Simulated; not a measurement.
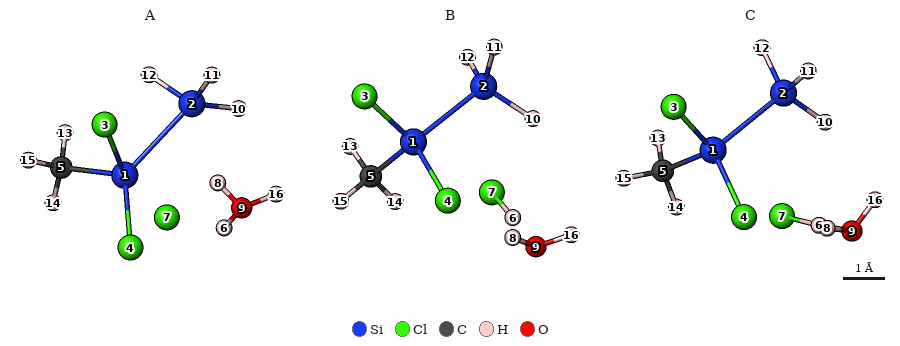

3 geometries from one relaxation of CH$_{9}$Cl$_{3}$OSi$_{2}$ (started from a transition state, displaced along its imaginary mode), in shuffled order. A ball-and-stick model, seen face on.

Method: RKS PBE0-D4/def2-TZVP. (force threshold 0.005 eV/Å; at most 200 steps)

Put them in the order of the run, from the start to the converged end.

Answer. A, C, B. They are steps 0, 8, 35, at +57.9 kcal/mol, +4.25 kcal/mol relative to the last. Cl4 moves most after the best rigid fit: 1.43 Å. By element the largest moves are Cl 1.43 Å, H 1.37 Å, O 1.13 Å, Si 1.02 Å, C 0.41 Å. Among the contacts that change: Si2–H8 2.121 → 3.859 Å, Si1–Cl7 2.457 → 4.150 Å, H6–O9 1.101 → 1.693 Å, Si2–Cl3 2.975 → 3.554 Å. New bonds form: H6–Cl7 (1.88 → 1.32 Å). Bonds break: H6–O9 (1.10 → 1.69 Å). Bond angles that change, for instance: Si2–Si1–Cl3 80.0° → 107.5°, Si1–Si2–H12 85.3° → 110.2°, Si2–Si1–Cl4 129.5° → 106.9°. The energy falls by 57.9 kcal/mol in 33 accepted moves (35 points after the start). The largest force component goes from 9 to 0.0018 eV/Å. The line search rejected the trial steps at points 26, 27 of the run, counted from 0. The run took about 70 s of wall time on a shared GPU.

Hardware used: one NVIDIA H100 GPU, with 4 threads of AMD EPYC 7R13. The host and GPU were shared with other jobs. The program was a development build.
